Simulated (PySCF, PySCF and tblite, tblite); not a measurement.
# C7H5FO2: conformers and averaged spectra

Aim: find the conformers of C7H5FO2 (`O=C(O)c1ccccc1F`), weigh them, and average their properties.

Programs: PySCF 2.14.0 with density-fitted response routines of our own, and tblite 0.8.0. All values are computed, except where a source is named. Atoms count from 0 throughout.

### 1 The molecule as given

15 atoms, charge 0, multiplicity 1; geometry from: MMFF94s geometry.

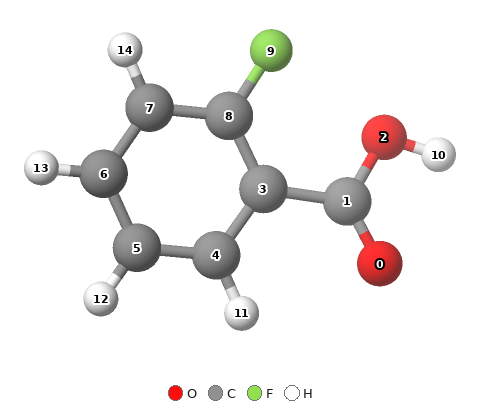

The starting geometry (oxygen red, carbon grey, fluorine green, hydrogen white), atoms numbered.

### 2 GFN2-xTB relaxation, conformer 1

The job: settings as JSON, then the geometry in Å.

```
{"job": {"xc": "GFN2-xTB", "basis": "xTB", "kind": "relax"}, "charge": 0, "multiplicity": 1}
O     -2.786100    -0.559300    -0.866000
C     -2.061200     0.240900    -0.316600
O     -2.528200     1.368100     0.223500
C     -0.605000     0.052500    -0.118000
C     -0.070200    -1.224200    -0.381400
C      1.291900    -1.466900    -0.224900
C      2.138800    -0.443200     0.216400
C      1.619800     0.821600     0.496500
C      0.254500     1.056100     0.327000
F     -0.199600     2.296300     0.587300
H     -3.498500     1.350300     0.017500
H     -0.720300    -2.029300    -0.734400
H      1.697700    -2.450600    -0.429000
H      3.205700    -0.634600     0.346800
H      2.256300     1.630200     0.833400
```

Run with:

```console
$ OMP_NUM_THREADS=1 python ens_run.py task.json out
```

This one command runs the whole study; its stages follow in the order run.

What it wrote:

```text
step      E/eV     max force
  0    -827.09505    1.293
  1    -827.13173    0.460
  2    -827.14580    0.434
  3    -827.15609    0.465
  4    -827.15884    0.215
  5    -827.16123    0.216
  6    -827.16425    0.128
  7    -827.16524    0.094
  8    -827.16592    0.060
  9    -827.16619    0.050
 10    -827.16629    0.021
 11    -827.16629    0.021
 12    -827.16632    0.018
 13    -827.16638    0.021
 14    -827.16640    0.019
 15    -827.16643    0.011
 16    -827.16644    0.007
 17    -827.16645    0.007
 18    -827.16646    0.007
 19    -827.16646    0.006
 20    -827.16647    0.006
 21    -827.16647    0.006
 22    -827.16648    0.008
 23    -827.16648    0.009
 24    -827.16648    0.008
 25    -827.16649    0.007
 26    -827.16649    0.005
 27    -827.16650    0.006
 28    -827.16650    0.006
 29    -827.16651    0.006
 30    -827.16651    0.007
 31    -827.16652    0.006
 32    -827.16652    0.006
 33    -827.16653    0.007
 34    -827.16654    0.009
 35    -827.16655    0.011
 36    -827.16656    0.011
 37    -827.16658    0.014
 38    -827.16661    0.014
 39    -827.16663    0.013
 40    -827.16665    0.011
 41    -827.16666    0.009
 42    -827.16667    0.009
 43    -827.16669    0.011
 44    -827.16669    0.008
 45    -827.16670    0.007
 46    -827.16671    0.009
 47    -827.16672    0.011
 48    -827.16674    0.012
 49    -827.16676    0.014
 50    -827.16679    0.015
 51    -827.16682    0.014
 52    -827.16683    0.022
 53    -827.16685    0.010
 54    -827.16686    0.009
 55    -827.16689    0.011
 56    -827.16691    0.013
 57    -827.16693    0.009
 58    -827.16694    0.006
 59    -827.16694    0.009
 60    -827.16695    0.009
 61    -827.16696    0.009
 62    -827.16698    0.011
 63    -827.16700    0.011
 64    -827.16703    0.017
 65    -827.16707    0.015
 66    -827.16708    0.032
 67    -827.16709    0.020
 68    -827.16710    0.006
 69    -827.16711    0.007
 70    -827.16712    0.013
 71    -827.16713    0.013
 72    -827.16714    0.007
 73    -827.16715    0.005
 74    -827.16715    0.003
```

The energy fell by 0.072 eV, and the atoms moved 0.09 Å (root mean square).

GFN2-xTB relaxation, conformer 2:

The job: settings as JSON, then the geometry in Å.

```
{"job": {"xc": "GFN2-xTB", "basis": "xTB", "kind": "relax"}, "charge": 0, "multiplicity": 1}
O      2.748900    -1.241900     0.164100
C      2.078700    -0.217300     0.050700
O      2.704900     0.971500    -0.031200
C      0.607500    -0.093700     0.011100
C     -0.027600     1.142900    -0.097600
C     -1.427000     1.224300    -0.143200
C     -2.191200     0.068800    -0.055900
C     -1.560700    -1.169600     0.076000
C     -0.169700    -1.256100     0.108200
F      0.375800    -2.468300     0.231700
H      3.645700     0.744300     0.003700
H      0.552600     2.057200    -0.173600
H     -1.912100     2.195300    -0.227300
H     -3.273100     0.127300    -0.082500
H     -2.157100    -2.076700     0.143600
```

What it wrote:

```text
step      E/eV     max force
  0    -827.03853    1.959
  1    -827.06452    2.141
  2    -827.09581    0.357
  3    -827.10535    0.336
  4    -827.11677    0.245
  5    -827.11904    0.154
  6    -827.12226    0.207
  7    -827.12374    0.175
  8    -827.12450    0.089
  9    -827.12493    0.065
 10    -827.12544    0.093
 11    -827.12595    0.080
 12    -827.12651    0.058
 13    -827.12707    0.063
 14    -827.12757    0.091
 15    -827.12796    0.079
 16    -827.12828    0.045
 17    -827.12859    0.063
 18    -827.12883    0.067
 19    -827.12898    0.038
 20    -827.12898    0.038
 21    -827.12901    0.041
 22    -827.12906    0.019
 23    -827.12908    0.010
 24    -827.12909    0.008
 25    -827.12910    0.006
 26    -827.12910    0.005
 27    -827.12911    0.004
 28    -827.12911    0.003
```

Gain 0.091 eV; displacement 0.04 Å root mean square.

### 3 DFT optimisation, start 1: PBE0-D3(BJ)/def2-SVP

The job: settings as JSON, then the geometry in Å.

```
{"job": {"kind": "geom", "xc": "PBE0", "basis": "def2-SVP", "d3": "d3bj", "grid": 1, "maxiter": 40}, "charge": 0, "multiplicity": 1}
O     -2.789197    -0.677386    -0.676587
C     -2.066790     0.199669    -0.271536
O     -2.522647     1.410093     0.053054
C     -0.603082     0.033448    -0.088934
C      0.044784    -0.903617    -0.895429
C      1.403456    -1.118852    -0.788166
C      2.146547    -0.395917     0.133237
C      1.528640     0.539211     0.943426
C      0.164413     0.747967     0.829943
F     -0.391741     1.663759     1.635588
H     -3.447184     1.357507     0.340295
H     -0.555924    -1.452970    -1.604347
H      1.885668    -1.848674    -1.419619
H      3.209662    -0.559622     0.222134
H      2.086177     1.113676     1.666502
```

What it wrote:

```text
step      E/eV     max force
  0    -14126.00061   0.8236
  1    -14126.10629   1.4556
  2    -14126.13261   0.8603
  3    -14126.14561   0.6863
  4    -14126.15780   0.7880
  5    -14126.16358   0.3126
  6    -14126.17070   0.6749
  7    -14126.17451   0.2674
  8    -14126.17788   0.3060
  9    -14126.18049   0.5078
 10    -14126.18204   0.2701
 11    -14126.18389   0.1255
 12    -14126.18474   0.1840
 13    -14126.18554   0.1290
 14    -14126.18582   0.1647
 15    -14126.18621   0.0251
 16    -14126.18622   0.0220
```

Wall time 5.5 min (1 thread of Arm Neoverse N1, shared host); peak memory 0.65 GiB.

The energy fell by 0.186 eV, and the atoms moved 0.17 Å (root mean square).

### 4 DFT optimisation, start 2: PBE0-D3(BJ)/def2-SVP

The job: settings as JSON, then the geometry in Å.

```
{"job": {"kind": "geom", "xc": "PBE0", "basis": "def2-SVP", "d3": "d3bj", "grid": 1, "maxiter": 40}, "charge": 0, "multiplicity": 1}
O      2.719186    -1.239757     0.159471
C      2.084945    -0.223852     0.059358
O      2.683722     0.978334    -0.034176
C      0.605759    -0.120459     0.022285
C     -0.023353     0.929002    -0.648312
C     -1.400531     1.023491    -0.683866
C     -2.180447     0.069015    -0.048339
C     -1.581755    -0.981246     0.623172
C     -0.200354    -1.069217     0.654553
F      0.344171    -2.097549     1.313041
H      3.557413     0.869402    -0.440583
H      0.589430     1.667290    -1.140360
H     -1.868933     1.842164    -1.208026
H     -3.256986     0.141999    -0.075389
H     -2.165963    -1.736706     1.124719
```

What it wrote:

```text
step      E/eV     max force
  0    -14125.98112   0.8588
  1    -14126.08588   1.2249
  2    -14126.11303   0.7071
  3    -14126.12218   0.6290
  4    -14126.12826   0.9487
  5    -14126.13271   0.4177
  6    -14126.14003   0.2876
  7    -14126.14256   0.2237
  8    -14126.14482   0.1952
  9    -14126.14729   0.0768
 10    -14126.14176   1.0845
 11    -14126.14893   0.1177
 12    -14126.15077   0.1455
 13    -14126.15145   0.3790
 14    -14126.15243   0.2087
 15    -14126.15336   0.1691
 16    -14126.15378   0.1428
 17    -14126.15391   0.1086
 18    -14126.15385   0.0596
 19    -14126.15407   0.0251
```

Wall time 6.4 min (1 thread of Arm Neoverse N1, shared host); peak memory 0.65 GiB.

The energy fell by 0.173 eV, and the atoms moved 0.19 Å (root mean square).

### 5 Shieldings, conformer 1: WP04/pcSseg-1 in chloroform

The job: settings as JSON, then the geometry in Å.

```
{"job": {"xc": "WP04", "basis": "pcSseg-1", "solvent": "chloroform", "kind": "nmr", "pop": true}, "charge": 0, "multiplicity": 1}
O     -2.718221    -0.459139    -1.005573
C     -2.065064     0.236950    -0.268204
O     -2.604636     1.231048     0.439916
C     -0.598828     0.067858    -0.076358
C      0.027472    -0.915053    -0.857014
C      1.390653    -1.156123    -0.761310
C      2.159365    -0.408794     0.133262
C      1.563388     0.568838     0.922427
C      0.195734     0.802324     0.814469
F     -0.329107     1.740463     1.588230
H     -3.549319     1.226859     0.221800
H     -0.606461    -1.480246    -1.543207
H      1.856534    -1.924441    -1.381145
H      3.233536    -0.588387     0.219740
H      2.137737     1.166136     1.632528
```

What it wrote:

```text
coarse grid: 13960 points
cycle   1  E = -530.5687794021  dE =  1.874e+00  |g| = 1.460e+00  |ddm| = 4.142e+00
cycle   2  E = -529.7215864658  dE =  8.472e-01  |g| = 2.542e+00  |ddm| = 3.646e+00
cycle   3  E = -530.8708570645  dE = -1.149e+00  |g| = 5.273e-01  |ddm| = 2.964e+00
cycle   4  E = -530.9228903154  dE = -5.203e-02  |g| = 1.677e-01  |ddm| = 5.159e-01
cycle   5  E = -530.9269437981  dE = -4.053e-03  |g| = 5.699e-02  |ddm| = 1.257e-01
cycle   6  E = -530.9276377519  dE = -6.940e-04  |g| = 1.264e-02  |ddm| = 5.572e-02
cycle   7  E = -530.9276671352  dE = -2.938e-05  |g| = 5.441e-03  |ddm| = 1.296e-02
cycle   8  E = -530.9276743833  dE = -7.248e-06  |g| = 1.281e-03  |ddm| = 4.868e-03
final grid: 139336 points
cycle   9  E = -531.0515572636  dE = -5.027e-05  |g| = 1.041e-02  |ddm| = 5.648e-02
cycle  10  E = -531.0515101109  dE =  4.715e-05  |g| = 1.888e-02  |ddm| = 2.506e-02
cycle  11  E = -531.0515789802  dE = -6.887e-05  |g| = 2.761e-03  |ddm| = 1.698e-02
cycle  12  E = -531.0515804012  dE = -1.421e-06  |g| = 6.371e-04  |ddm| = 2.310e-03
cycle  13  E = -531.0515804694  dE = -6.817e-08  |g| = 1.710e-04  |ddm| = 6.453e-04
cycle  14  E = -531.0515804749  dE = -5.533e-09  |g| = 6.089e-05  |ddm| = 2.037e-04
cycle  15  E = -531.0515804758  dE = -8.295e-10  |g| = 2.172e-05  |ddm| = 6.693e-05
converged SCF energy = -531.0515804758

GIAO shielding tensors (ppm)
atom      isotropic    diamagn.    paramagn.     s11        s22        s33       span
  0 O      -64.667     405.091    -469.758   -263.150   -200.341    269.490    532.640
  1 C        1.615     247.212    -245.596    -92.658     37.521     59.984    152.642
  2 O      113.280     392.216    -278.936    -40.521    150.461    229.900    270.421
  3 C       51.503     263.260    -211.757    -16.617     28.116    143.011    159.628
  4 C       31.310     251.239    -219.929    -75.579      9.739    159.769    235.349
  5 C       42.521     254.762    -212.241    -63.978     26.685    164.857    228.835
  6 C       29.811     254.738    -224.927    -80.057     10.055    159.435    239.492
  7 C       49.244     257.653    -208.409    -37.960     32.843    152.849    190.809
  8 C        0.724     248.319    -247.596    -78.045      7.127     73.089    151.134
  9 F      284.799     479.410    -194.611    202.760    265.552    386.085    183.325
 10 H       24.514      27.156      -2.642     20.211     20.936     32.394     12.183
 11 H       23.330      32.592      -9.262     19.102     22.905     27.983      8.881
 12 H       24.244      29.961      -5.717     20.887     24.869     26.976      6.089
 13 H       23.948      29.060      -5.112     20.834     24.195     26.814      5.980
 14 H       24.364      29.548      -5.184     20.795     24.493     27.806      7.011
```

Wall time 45 s (1 thread of Arm Neoverse N1, shared host); peak memory 1.1 GiB.

Key values: HOMO -8.70 eV, LUMO -3.79 eV; dipole 2.64 D.

### 6 Single-point energy, conformer 1: CAM-B3LYP/def2-SVPD in chloroform

Changed since step 5:

```diff
@@ -1,2 +1,2 @@
-{"job": {"xc": "WP04", "basis": "pcSseg-1", "solvent": "chloroform", "kind": "nmr", "pop": true}, "charge": 0, "multiplicity": 1}
+{"job": {"xc": "CAM-B3LYP", "basis": "def2-SVPD", "solvent": "chloroform", "kind": "sp"}, "charge": 0, "multiplicity": 1}
 O     -2.718221    -0.459139    -1.005573
```

What it wrote:

```text
coarse grid: 13960 points
cycle   1  E = -519.1940868154  dE =  2.164e+00  |g| = 1.011e+00  |ddm| = 1.414e+01
cycle   2  E = -519.0233030605  dE =  1.708e-01  |g| = 1.442e+00  |ddm| = 4.764e+00
cycle   3  E = -519.3905806748  dE = -3.673e-01  |g| = 1.632e-01  |ddm| = 3.366e+00
cycle   4  E = -519.3946374577  dE = -4.057e-03  |g| = 7.785e-02  |ddm| = 3.657e-01
cycle   5  E = -519.3957072615  dE = -1.070e-03  |g| = 1.343e-02  |ddm| = 1.384e-01
cycle   6  E = -519.3957454705  dE = -3.821e-05  |g| = 5.151e-03  |ddm| = 5.747e-02
cycle   7  E = -519.3957518536  dE = -6.383e-06  |g| = 1.031e-03  |ddm| = 1.898e-02
final grid: 139336 points
cycle   8  E = -519.4992505945  dE = -3.684e-05  |g| = 4.227e-03  |ddm| = 1.625e-01
cycle   9  E = -519.4992489544  dE =  1.640e-06  |g| = 5.486e-03  |ddm| = 2.017e-02
cycle  10  E = -519.4992541905  dE = -5.236e-06  |g| = 5.005e-04  |ddm| = 9.621e-03
cycle  11  E = -519.4992542321  dE = -4.165e-08  |g| = 3.020e-04  |ddm| = 1.616e-03
cycle  12  E = -519.4992542496  dE = -1.744e-08  |g| = 7.973e-05  |ddm| = 6.755e-04
cycle  13  E = -519.4992542512  dE = -1.630e-09  |g| = 1.854e-05  |ddm| = 2.224e-04
cycle  14  E = -519.4992542514  dE = -1.585e-10  |g| = 8.161e-06  |ddm| = 1.191e-04
converged SCF energy = -519.4992542514
```

Wall time 40 s (1 thread of Arm Neoverse N1, shared host); peak memory 1.1 GiB.

This run: HOMO -8.75 eV, LUMO -0.63 eV; dipole 2.59 D.

### 7 Shieldings, conformer 2: WP04/pcSseg-1 in chloroform

The job: settings as JSON, then the geometry in Å.

```
{"job": {"xc": "WP04", "basis": "pcSseg-1", "solvent": "chloroform", "kind": "nmr", "pop": false}, "charge": 0, "multiplicity": 1}
O      2.732372    -1.065847     0.594819
C      2.091105    -0.183829     0.086836
O      2.674626     0.862862    -0.522473
C      0.608599    -0.097626     0.040397
C     -0.034330     0.977874    -0.591292
C     -1.419881     1.061683    -0.641834
C     -2.193293     0.059491    -0.054145
C     -1.581783    -1.017071     0.578806
C     -0.193446    -1.090087     0.623221
F      0.349626    -2.127331     1.233697
H      3.628637     0.714316    -0.445359
H      0.585362     1.751441    -1.045586
H     -1.898584     1.907365    -1.138982
H     -3.283866     0.114677    -0.087988
H     -2.158842    -1.816005     1.047428
```

What it wrote:

```text
coarse grid: 13960 points
cycle   1  E = -530.5695702328  dE =  1.874e+00  |g| = 1.461e+00  |ddm| = 4.150e+00
cycle   2  E = -529.7530481371  dE =  8.165e-01  |g| = 2.514e+00  |ddm| = 3.485e+00
cycle   3  E = -530.8763283583  dE = -1.123e+00  |g| = 5.050e-01  |ddm| = 2.768e+00
cycle   4  E = -530.9235533780  dE = -4.723e-02  |g| = 1.688e-01  |ddm| = 4.790e-01
cycle   5  E = -530.9277424320  dE = -4.189e-03  |g| = 5.752e-02  |ddm| = 1.353e-01
cycle   6  E = -530.9284623113  dE = -7.199e-04  |g| = 1.418e-02  |ddm| = 6.150e-02
cycle   7  E = -530.9285052595  dE = -4.295e-05  |g| = 5.347e-03  |ddm| = 1.471e-02
cycle   8  E = -530.9285123306  dE = -7.071e-06  |g| = 1.217e-03  |ddm| = 4.773e-03
final grid: 139336 points
cycle   9  E = -531.0510489546  dE = -5.709e-05  |g| = 9.805e-03  |ddm| = 6.700e-02
cycle  10  E = -531.0510046062  dE =  4.435e-05  |g| = 1.817e-02  |ddm| = 2.305e-02
cycle  11  E = -531.0510677563  dE = -6.315e-05  |g| = 2.761e-03  |ddm| = 1.579e-02
cycle  12  E = -531.0510692137  dE = -1.457e-06  |g| = 5.928e-04  |ddm| = 2.316e-03
cycle  13  E = -531.0510692700  dE = -5.632e-08  |g| = 1.681e-04  |ddm| = 5.907e-04
cycle  14  E = -531.0510692754  dE = -5.383e-09  |g| = 5.201e-05  |ddm| = 1.892e-04
cycle  15  E = -531.0510692760  dE = -5.668e-10  |g| = 2.090e-05  |ddm| = 5.998e-05
converged SCF energy = -531.0510692760

GIAO shielding tensors (ppm)
atom      isotropic    diamagn.    paramagn.     s11        s22        s33       span
  0 O      -79.523     403.049    -482.572   -288.976   -221.903    272.309    561.285
  1 C        3.920     247.106    -243.186    -94.439     43.411     62.789    157.227
  2 O      117.462     393.858    -276.396    -35.127    147.271    240.244    275.372
  3 C       51.668     263.824    -212.157    -16.538     28.442    143.099    159.637
  4 C       33.036     251.059    -218.023    -67.988      8.687    158.409    226.396
  5 C       42.772     254.660    -211.888    -64.082     27.479    164.918    228.999
  6 C       29.980     254.776    -224.796    -79.956      9.593    160.302    240.257
  7 C       49.052     257.751    -208.699    -38.541     32.640    153.058    191.598
  8 C       -0.442     248.258    -248.700    -86.113     11.415     73.371    159.484
  9 F      288.406     479.528    -191.122    196.102    264.437    404.678    208.576
 10 H       24.908      27.584      -2.677     20.990     21.014     32.719     11.730
 11 H       23.455      32.061      -8.606     19.056     22.934     28.375      9.319
 12 H       24.283      29.992      -5.709     20.966     24.856     27.026      6.060
 13 H       23.951      29.053      -5.102     20.844     24.218     26.789      5.945
 14 H       24.358      29.408      -5.050     20.807     24.496     27.770      6.963
```

It took 42 s on 1 thread of Arm Neoverse N1, shared host; peak memory 1.1 GiB.

In short: HOMO -8.69 eV, LUMO -3.80 eV; dipole 4.31 D.

### 8 Single-point energy, conformer 2: CAM-B3LYP/def2-SVPD in chloroform

Changed since step 7:

```diff
@@ -1,2 +1,2 @@
-{"job": {"xc": "WP04", "basis": "pcSseg-1", "solvent": "chloroform", "kind": "nmr", "pop": false}, "charge": 0, "multiplicity": 1}
+{"job": {"xc": "CAM-B3LYP", "basis": "def2-SVPD", "solvent": "chloroform", "kind": "sp"}, "charge": 0, "multiplicity": 1}
 O      2.732372    -1.065847     0.594819
```

What it wrote:

```text
coarse grid: 13960 points
cycle   1  E = -519.1945116324  dE =  2.164e+00  |g| = 1.010e+00  |ddm| = 1.464e+01
cycle   2  E = -519.0296208031  dE =  1.649e-01  |g| = 1.432e+00  |ddm| = 4.471e+00
cycle   3  E = -519.3912392271  dE = -3.616e-01  |g| = 1.569e-01  |ddm| = 2.975e+00
cycle   4  E = -519.3949096428  dE = -3.670e-03  |g| = 7.876e-02  |ddm| = 4.182e-01
cycle   5  E = -519.3960290907  dE = -1.119e-03  |g| = 1.324e-02  |ddm| = 1.422e-01
cycle   6  E = -519.3960667472  dE = -3.766e-05  |g| = 4.975e-03  |ddm| = 5.600e-02
cycle   7  E = -519.3960726960  dE = -5.949e-06  |g| = 1.017e-03  |ddm| = 1.682e-02
final grid: 139336 points
cycle   8  E = -519.4986757722  dE = -3.805e-05  |g| = 3.728e-03  |ddm| = 1.643e-01
cycle   9  E = -519.4986746929  dE =  1.079e-06  |g| = 4.763e-03  |ddm| = 2.142e-02
cycle  10  E = -519.4986786979  dE = -4.005e-06  |g| = 4.941e-04  |ddm| = 8.752e-03
cycle  11  E = -519.4986787393  dE = -4.141e-08  |g| = 3.039e-04  |ddm| = 1.734e-03
cycle  12  E = -519.4986787570  dE = -1.769e-08  |g| = 8.147e-05  |ddm| = 6.977e-04
cycle  13  E = -519.4986787587  dE = -1.726e-09  |g| = 2.001e-05  |ddm| = 2.316e-04
cycle  14  E = -519.4986787589  dE = -2.083e-10  |g| = 8.201e-06  |ddm| = 1.293e-04
converged SCF energy = -519.4986787589
```

Wall time 40 s (1 thread of Arm Neoverse N1, shared host); peak memory 1.1 GiB.

Key values: HOMO -8.74 eV, LUMO -0.63 eV; dipole 4.26 D.

[end of part 1 of 2]
